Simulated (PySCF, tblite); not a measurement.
# C₃H₁₃FGeSi₂: geometry, infrared bands and NMR shifts

What infrared bands and NMR shifts should C₃H₁₃FGeSi₂ (`CC[CH2][Ge@H]([SiH3])[SiH2]F`) show?

The runs use tblite 0.8.0 and PySCF 2.14.0, with density-fitted response routines of our own; the level of theory stands in each step. All values are computed, except where a source is named. Atoms are numbered from 0 throughout.

## (1) Starting geometry

20 atoms, charge 0, multiplicity 1; geometry from: force field or distance geometry start.

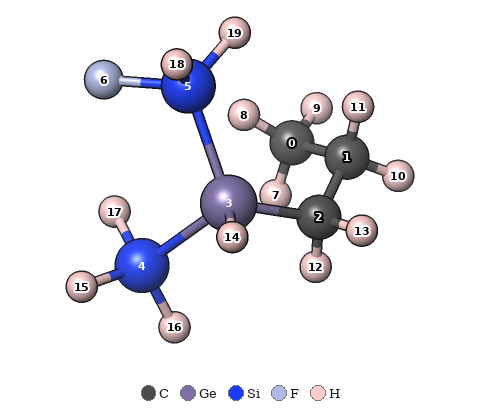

As it starts; carbon dark grey, germanium purple, silicon blue, fluorine light blue, hydrogen pink, atoms numbered.

## (2) Optimising the geometry with GFN2-xTB

What the job is given:

```
{"job": {"kind": "relax", "xc": "GFN2-xTB", "basis": "xTB"}, "charge": 0, "multiplicity": 1}
C     -1.696700    -0.314900     0.904000
C     -1.839000     0.695800    -0.223300
C     -0.865800     0.340300    -1.291500
Ge     0.977200     0.324000    -0.842100
Si     1.553800    -1.920900    -0.516700
Si     1.539800     1.389400     1.104600
F      2.374400     0.316800     2.136700
H     -1.673100    -1.332200     0.469500
H     -0.776000    -0.137800     1.473900
H     -2.582200    -0.258700     1.613500
H     -2.879500     0.580700    -0.633900
H     -1.721300     1.712700     0.172900
H     -1.157500    -0.666400    -1.686300
H     -1.035300     1.038900    -2.153900
H      1.805800     0.907000    -2.029400
H      2.972700    -2.100000    -0.785500
H      0.709000    -2.808600    -1.321600
H      1.332500    -2.173200     0.925300
H      2.534700     2.463400     0.837000
H      0.421500     1.954300     1.843900
```

Started as:

```
> OMP_NUM_THREADS=1 python probes_run.py task.json out
```

The driver reads the jobs from task.json and runs them one after another.

What it wrote:

```text
step      E/eV     max force
  0    -631.90145    2.728
  1    -632.16502    1.291
  2    -632.24135    0.510
  3    -632.26481    0.596
  4    -632.30733    0.519
  5    -632.33690    0.483
  6    -632.36679    0.477
  7    -632.38425    0.332
  8    -632.39718    0.283
  9    -632.40600    0.222
 10    -632.41296    0.231
 11    -632.41879    0.234
 12    -632.42469    0.248
 13    -632.43061    0.248
 14    -632.43518    0.164
 15    -632.43801    0.119
 16    -632.44011    0.118
 17    -632.44250    0.160
 18    -632.44545    0.145
 19    -632.44853    0.146
 20    -632.45119    0.141
 21    -632.45349    0.116
 22    -632.45579    0.117
 23    -632.45826    0.114
 24    -632.46110    0.142
 25    -632.46454    0.138
 26    -632.46863    0.181
 27    -632.47294    0.161
 28    -632.47687    0.157
 29    -632.48011    0.169
 30    -632.48268    0.113
 31    -632.48453    0.092
 32    -632.48576    0.063
 33    -632.48666    0.085
 34    -632.48747    0.074
 35    -632.48827    0.068
 36    -632.48898    0.058
 37    -632.48960    0.058
 38    -632.49017    0.070
 39    -632.49071    0.064
 40    -632.49121    0.051
 41    -632.49164    0.044
 42    -632.49204    0.047
 43    -632.49244    0.039
 44    -632.49283    0.047
 45    -632.49320    0.042
 46    -632.49357    0.050
 47    -632.49398    0.052
 48    -632.49442    0.060
 49    -632.49486    0.068
 50    -632.49528    0.057
 51    -632.49568    0.070
 52    -632.49607    0.059
 53    -632.49646    0.050
 54    -632.49682    0.045
 55    -632.49719    0.057
 56    -632.49759    0.056
 57    -632.49801    0.044
 58    -632.49837    0.046
 59    -632.49867    0.039
 60    -632.49889    0.047
 61    -632.49905    0.036
 62    -632.49917    0.023
 63    -632.49928    0.023
 64    -632.49942    0.043
 65    -632.49961    0.054
 66    -632.49980    0.047
 67    -632.49996    0.036
 68    -632.50006    0.024
 69    -632.50015    0.029
 70    -632.50028    0.041
 71    -632.50046    0.041
 72    -632.50062    0.034
 73    -632.50074    0.022
 74    -632.50082    0.025
 75    -632.50093    0.035
 76    -632.50112    0.041
 77    -632.50139    0.042
 78    -632.50166    0.036
 79    -632.50187    0.033
 80    -632.50207    0.044
 81    -632.50234    0.053
 82    -632.50276    0.049
 83    -632.50321    0.044
 84    -632.50353    0.038
 85    -632.50374    0.032
 86    -632.50402    0.044
 87    -632.50431    0.040
 88    -632.50462    0.034
 89    -632.50489    0.036
 90    -632.50514    0.038
 91    -632.50539    0.038
 92    -632.50561    0.032
 93    -632.50575    0.020
 94    -632.50584    0.020
 95    -632.50593    0.022
 96    -632.50604    0.025
 97    -632.50619    0.024
 98    -632.50634    0.021
 99    -632.50644    0.018
100    -632.50650    0.016
101    -632.50654    0.015
102    -632.50659    0.012
103    -632.50665    0.013
104    -632.50673    0.017
105    -632.50679    0.021
106    -632.50684    0.022
107    -632.50688    0.017
108    -632.50695    0.015
109    -632.50702    0.016
110    -632.50708    0.016
111    -632.50714    0.017
112    -632.50722    0.020
113    -632.50735    0.027
114    -632.50751    0.025
115    -632.50763    0.017
116    -632.50768    0.013
117    -632.50770    0.011
118    -632.50772    0.009
```

Step by step: (not every step is listed)

```csv
step,energy from step 0 (eV),largest force (eV/Å)
0,0.0000,2.7277
1,-0.2636,1.2906
2,-0.3399,0.5101
3,-0.3634,0.5963
4,-0.4059,0.5186
5,-0.4355,0.4827
6,-0.4653,0.4774
7,-0.4828,0.3319
8,-0.4957,0.2831
18,-0.5440,0.1448
28,-0.5754,0.1572
38,-0.5887,0.0698
48,-0.5930,0.0603
58,-0.5969,0.0456
68,-0.5986,0.0244
78,-0.6002,0.0357
88,-0.6032,0.0342
98,-0.6049,0.0205
108,-0.6055,0.0149
113,-0.6059,0.0270
114,-0.6061,0.0250
115,-0.6062,0.0169
116,-0.6062,0.0130
117,-0.6063,0.0110
118,-0.6063,0.0093
```

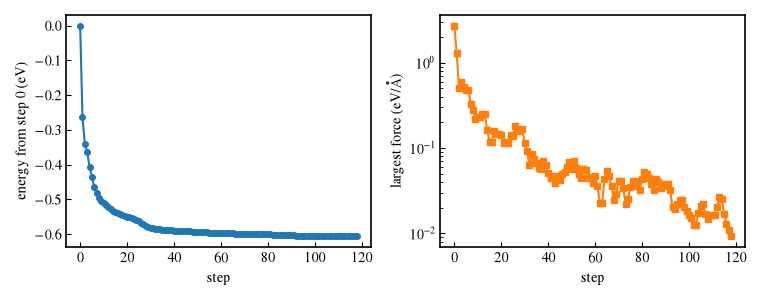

Energy and largest force along the relaxation.

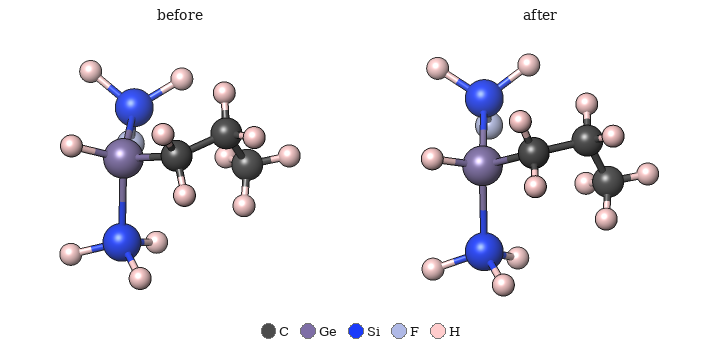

Before and after, at one scale.

Distances of close pairs at the start and the end, largest changes first:

```csv
bond,before (Å),after (Å),change (Å)
C2–Ge3,1.897,2.004,+0.107
Si5–F6,1.707,1.617,-0.089
Ge3–Si5,2.289,2.345,+0.055
C0–H9,1.136,1.088,-0.048
C1–C2,1.488,1.524,+0.036
Si5–H18,1.488,1.458,-0.031
C2–H13,1.123,1.092,-0.030
C1–H10,1.124,1.095,-0.030
```

The final coordinates are the input of the step that follows.

## (3) Vibrational analysis with GFN2-xTB

What the job is given:

```
{"job": {"kind": "ir", "xc": "GFN2-xTB", "basis": "xTB"}, "charge": 0, "multiplicity": 1}
C     -1.798587    -0.635680     0.779272
C     -1.848943     0.601747    -0.105130
C     -0.849889     0.529982    -1.253989
Ge     1.047249     0.224640    -0.685488
Si     1.513194    -2.073102    -0.395621
Si     1.642917     1.780066     0.964990
F      2.287086     0.910033     2.166459
H     -1.924656    -1.536142     0.180873
H     -0.840394    -0.695752     1.295902
H     -2.586384    -0.606099     1.528997
H     -2.859597     0.716587    -0.509890
H     -1.640448     1.486445     0.502834
H     -1.140784    -0.274056    -1.934618
H     -0.903266     1.456951    -1.829663
H      1.804213     0.669703    -1.943201
H      2.891013    -2.380228    -0.781417
H      0.616594    -2.884122    -1.225511
H      1.325252    -2.483895     0.996960
H      2.705563     2.714087     0.614051
H      0.554720     2.489516     1.631153
```

What it wrote:

```text
mode    cm-1     km/mol
  1     -18.6      1.82
  2      34.9      0.09
  3      56.1      0.45
  4      63.1      0.44
  5      81.6      0.80
  6     111.5      1.71
  7     133.7      4.30
  8     164.6      9.66
  9     208.8      4.67
 10     266.0      0.63
 11     321.9      1.02
 12     381.9      4.36
 13     386.2     21.29
 14     408.2      9.26
 15     453.9     32.22
 16     456.0      7.97
 17     541.6      6.74
 18     580.5     42.37
 19     637.7    441.36
 20     658.4    114.73
 21     697.4    209.32
 22     742.6    249.31
 23     779.2    430.00
 24     785.0    125.85
 25     791.2    142.85
 26     793.3     70.17
 27     799.8    367.84
 28     841.4      4.41
 29     936.5      0.71
 30    1012.4      8.25
 31    1055.1      2.88
 32    1119.4      2.72
 33    1201.8      2.27
 34    1231.7      1.17
 35    1281.8      4.23
 36    1347.2      2.38
 37    1411.3      3.07
 38    1471.3      0.41
 39    1488.4      3.28
 40    1500.6      4.42
 41    1502.2      2.24
 42    1781.6    561.09
 43    2223.4    266.34
 44    2247.1    214.93
 45    2251.1    258.27
 46    2265.9    446.10
 47    2290.1    253.59
 48    2932.9     28.60
 49    2938.6     60.20
 50    2953.1     49.05
 51    2962.6     50.27
 52    2994.0     83.13
 53    3022.1     43.64
 54    3032.0     32.14
```

The strongest bands and the atoms that carry them (share of the mass-weighted mode):

```csv
cm⁻¹,km/mol,atoms
638,441.4,H14 82 %
779,430.0,"H19 19 %, H18 16 %, H17 13 %"
800,367.8,"H17 19 %, F6 19 %, Si5 16 %, H15 15 %"
1782,561.1,H14 99 %
2223,266.3,H16 96 %
2251,258.3,"H15 79 %, H17 15 %"
2266,446.1,H19 86 %
2290,253.6,H18 88 %
```

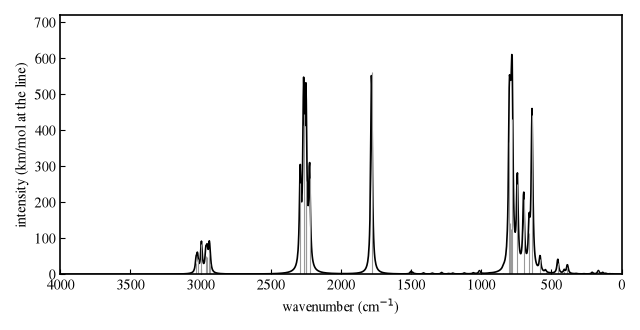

The infrared spectrum from these modes, unscaled. Lines are broadened to a width of 14 cm⁻¹ (Lorentzian).

## (4) Shielding tensors: PBE0/pcSseg-1

Same as in step 3 but for these lines:

```diff
@@ -1,2 +1,2 @@
-{"job": {"kind": "ir", "xc": "GFN2-xTB", "basis": "xTB"}, "charge": 0, "multiplicity": 1}
+{"job": {"kind": "nmr", "xc": "PBE0", "basis": "pcSseg-1"}, "charge": 0, "multiplicity": 1}
 C     -1.798587    -0.635680     0.779272
```

Level: GIAO PBE0/pcSseg-1 NMR shielding, non-relativistic, gas phase.

What it wrote:

```text
coarse grid: 73216 points
cycle   1  E = -2876.8973667042  dE = -4.227e-01  |g| = 1.036e+00  |ddm| = 3.997e+00
cycle   2  E = -2876.7931223169  dE =  1.042e-01  |g| = 1.270e+00  |ddm| = 1.497e+00
cycle   3  E = -2877.0068779662  dE = -2.138e-01  |g| = 1.639e-01  |ddm| = 1.029e+00
cycle   4  E = -2877.0106399335  dE = -3.762e-03  |g| = 5.465e-02  |ddm| = 1.458e-01
cycle   5  E = -2877.0109727300  dE = -3.328e-04  |g| = 8.496e-03  |ddm| = 4.169e-02
cycle   6  E = -2877.0109880457  dE = -1.532e-05  |g| = 2.488e-03  |ddm| = 1.186e-02
cycle   7  E = -2877.0109895794  dE = -1.534e-06  |g| = 7.872e-04  |ddm| = 2.878e-03
final grid: 151960 points
cycle   8  E = -2877.0109192796  dE = -2.711e-08  |g| = 1.024e-03  |ddm| = 2.918e-03
cycle   9  E = -2877.0109190574  dE =  2.223e-07  |g| = 1.395e-03  |ddm| = 2.250e-03
cycle  10  E = -2877.0109195411  dE = -4.838e-07  |g| = 7.310e-05  |ddm| = 1.292e-03
cycle  11  E = -2877.0109195425  dE = -1.353e-09  |g| = 1.960e-05  |ddm| = 9.067e-05
cycle  12  E = -2877.0109195425  dE = -4.820e-11  |g| = 3.273e-06  |ddm| = 1.569e-05
converged SCF energy = -2877.0109195425

GIAO shielding tensors (ppm)
atom      isotropic    diamagn.    paramagn.     s11        s22        s33       span
  0 C      166.850     250.885     -84.035    156.958    162.341    181.252     24.295
  1 C      162.660     248.509     -85.850    156.141    161.061    170.777     14.636
  2 C      165.982     251.704     -85.722    151.338    165.545    181.063     29.725
  3 Ge    1637.374    2761.915   -1124.541   1552.257   1622.517   1737.349    185.092
  4 Si     448.848     880.447    -431.599    428.326    443.854    474.363     46.037
  5 Si     332.914     877.313    -544.399    239.361    319.930    439.452    200.091
  6 F      423.620     468.250     -44.630    362.238    449.316    459.305     97.068
  7 H       30.994      32.037      -1.043     27.100     29.626     36.255      9.155
  8 H       30.667      33.692      -3.024     26.086     31.882     34.034      7.948
  9 H       30.293      29.768       0.525     25.527     27.086     38.267     12.740
 10 H       29.802      29.941      -0.140     24.054     27.721     37.630     13.575
 11 H       30.173      32.484      -2.311     25.947     28.585     35.987     10.039
 12 H       30.624      32.971      -2.348     25.637     29.132     37.102     11.465
 13 H       30.239      32.158      -1.919     23.947     28.839     37.930     13.983
 14 H       28.046      31.412      -3.366     21.618     22.587     39.933     18.315
 15 H       27.903      28.534      -0.632     23.621     25.206     34.880     11.259
 16 H       28.042      29.187      -1.145     24.013     26.472     33.641      9.627
 17 H       27.870      28.748      -0.878     24.232     26.165     33.213      8.981
 18 H       25.882      27.670      -1.788     21.758     24.649     31.238      9.479
 19 H       25.812      28.672      -2.859     22.042     25.374     30.021      7.979
```

Run time: 1.8 min. Hardware: 1 thread of Arm Neoverse N1, shared host; peak memory 1.1 GiB.

The references, computed at this level on geometries of the same kind, shield at (ppm): 1H TMS 31.72, 13C TMS 186.9, 29Si TMS 349.2, 19F CFCl3 170.9, 73Ge GeMe4 1331. Their shielding less the atom's gives the shift. The references are single molecules in the gas phase, so shifts against H2O, NH3, PH3, H3PO4 or CFCl3 are not on the usual liquid scales and can be off by tens of ppm. Atoms listed in one row are averaged.

```csv
atoms,environment,σ (ppm),δ (ppm)
C1,sp3 CH2,162.7,24.3
C2,sp3 CH2 bonded to Ge,166.0,20.9
C0,methyl carbon,166.8,20.1
H19,"hydrogen on a silicon bonded to F, Ge",25.81,5.90
H18,"hydrogen on a silicon bonded to F, Ge",25.88,5.84
"H15, H16, H17",hydrogen on a silicon bonded to Ge,27.94,3.78
H14,"hydrogen on a germanium bonded to C, 2 Si",28.05,3.67
H10,hydrogen on an sp3 CH2,29.80,1.92
H11,hydrogen on an sp3 CH2,30.17,1.54
H13,hydrogen on an sp3 CH2 bonded to Ge,30.24,1.48
H12,hydrogen on an sp3 CH2 bonded to Ge,30.62,1.09
"H7, H8, H9",hydrogen on a methyl carbon,30.65,1.07
Ge3,"germanium bonded to C, 2 Si, H",1637,-306
Si5,"silicon bonded to F, Ge, 2 H",332.9,16.2
Si4,"silicon bonded to Ge, 3 H",448.8,-99.7
F6,fluorine bonded to Si,423.6,-252.7
```

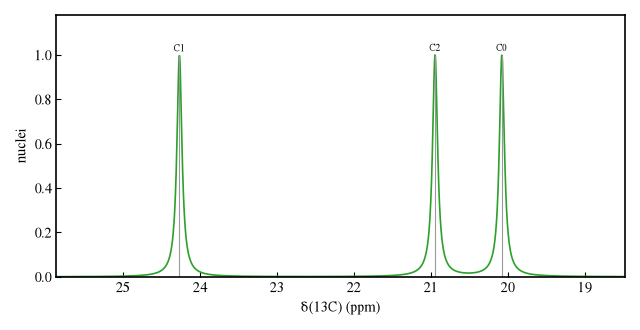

13C lines at the computed shifts, without couplings. Lines are broadened to a width of 0.08 ppm (Lorentzian).

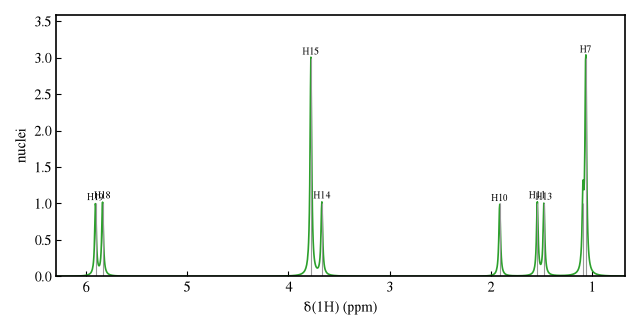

1H lines at the computed shifts, without couplings. Lines are broadened to a width of 0.02 ppm (Lorentzian).

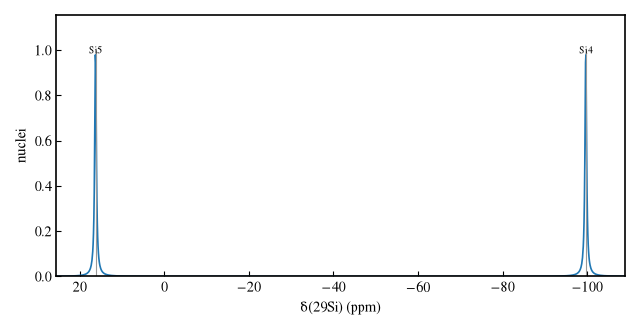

29Si lines at the computed shifts, without couplings. Lines are broadened to a width of 0.46 ppm (Lorentzian).

Charges from the same density, by scheme (e):

```csv
atoms,Mulliken,IAO,Hirshfeld,ESP fit
C0,-0.30,-0.41,-0.12,-0.29
C1,-0.26,-0.24,-0.07,0.22
C2,-0.45,-0.46,-0.14,-0.30
Ge3,-0.43,0.15,0.17,0.10
Si4,0.41,0.33,0.22,0.21
Si5,0.91,0.84,0.34,0.55
F6,-0.44,-0.55,-0.22,-0.32
```

ESP fit charges:

C0 -0.29; C1 0.22; C2 -0.30; Ge3 0.10; Si4 0.21; Si5 0.55; F6 -0.32; H7 0.08; H8 0.07; H9 0.08; H10 -0.02; H11 -0.04; H12 0.09; H13 0.08; H14 -0.09; H15 -0.06; H16 -0.06; H17 -0.07; H18 -0.11; H19 -0.09

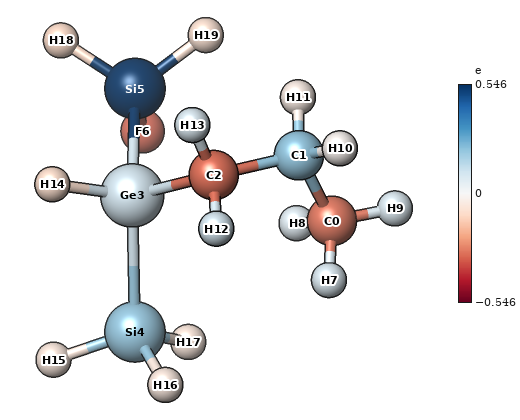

ESP fit charges, as colours on the atoms.

Mayer bond orders: C0–C1 1.05, C1–C2 1.03, C2–Ge3 0.94, Ge3–Si4 0.88, Ge3–Si5 0.86, Si5–F6 0.89.

The fields below are evaluated on a grid from the run's orbitals.

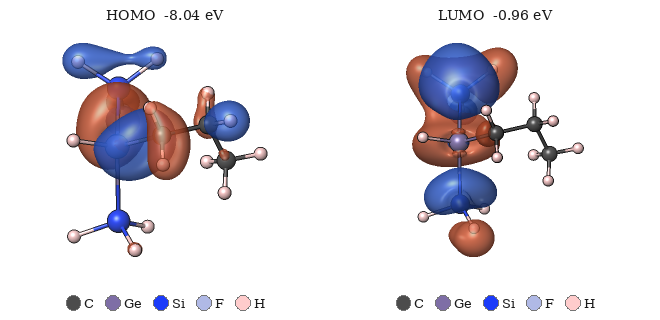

PBE0/pcSseg-1 orbitals near the gap, drawn at the value that encloses 70 % of each; the two colours are the two signs.

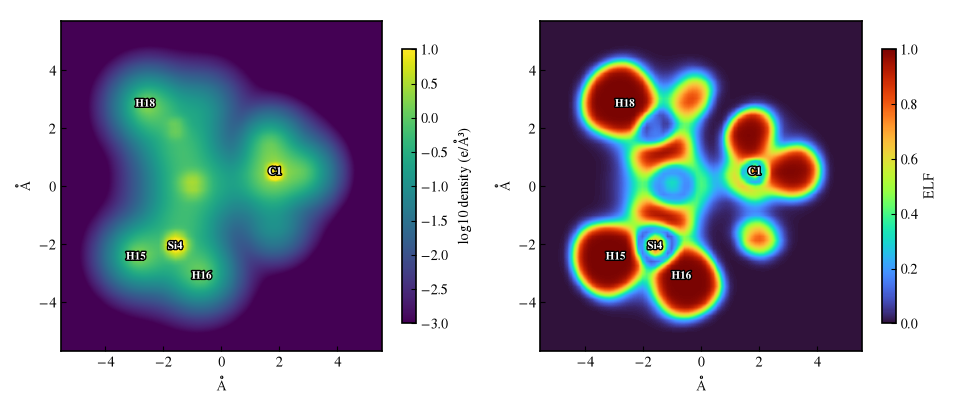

Density (left) and ELF (right) in a plane through or near 5 of the atoms.

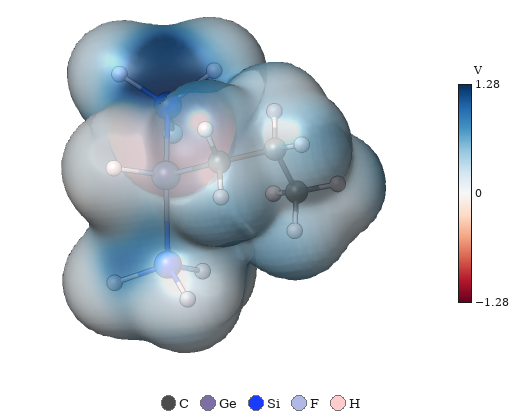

Electrostatic potential on the surface of density 0.002 e/bohr³; red is low, blue high. It runs from -1.18 V near F6 to 1.28 V near Si5.

## (5) Summary of results

| quantity | value |
| --- | --- |
| strongest single infrared mode (GFN2-xTB) | 1782 cm⁻¹, 561 km/mol |
| zero-point energy (GFN2-xTB) | 89.5 kcal/mol |
| 13C shifts against TMS (PBE0/pcSseg-1) | 24.3, 20.9, 20.1 ppm |
| 1H shifts against TMS (PBE0/pcSseg-1, means over atoms taken as alike) | 5.90, 5.84, 3.78, 3.67, 1.92, 1.54, 1.48, 1.09, 1.07 ppm |
| 73Ge shifts against GeMe4 (PBE0/pcSseg-1) | -306 ppm |
| 29Si shifts against TMS (PBE0/pcSseg-1) | 16.2, -99.7 ppm |
| 19F shifts against CFCl3 (PBE0/pcSseg-1) | -252.7 ppm |
| surface potential, least and greatest | -1.18 V and 1.28 V |

Over 118 steps the energy fell by 0.606 eV; of the close pairs, C2–Ge3 changed most, 1.897 to 2.004 Å. The lowest mode is slightly imaginary (19i cm⁻¹), a soft motion within the noise of the Hessian, so the minimum is not strictly shown. The strongest single mode, at 1782 cm⁻¹, moves mainly H14. GFN2-xTB is a fitted tight-binding method: band positions and strengths are rough. Its intensities can rank the bands wrongly. At PBE0/pcSseg-1: The widest tensor belongs to Si5: span 200 ppm, with a paramagnetic part of -544 ppm. At PBE0/pcSseg-1, counted by nearest atom on the grid, the HOMO lies on Ge3 23 %; C2 20 %, the LUMO on Si5 24 %; Ge3 14 %. Spin-orbit coupling is left out, which matters for shieldings and couplings at and beside the heavy atoms.
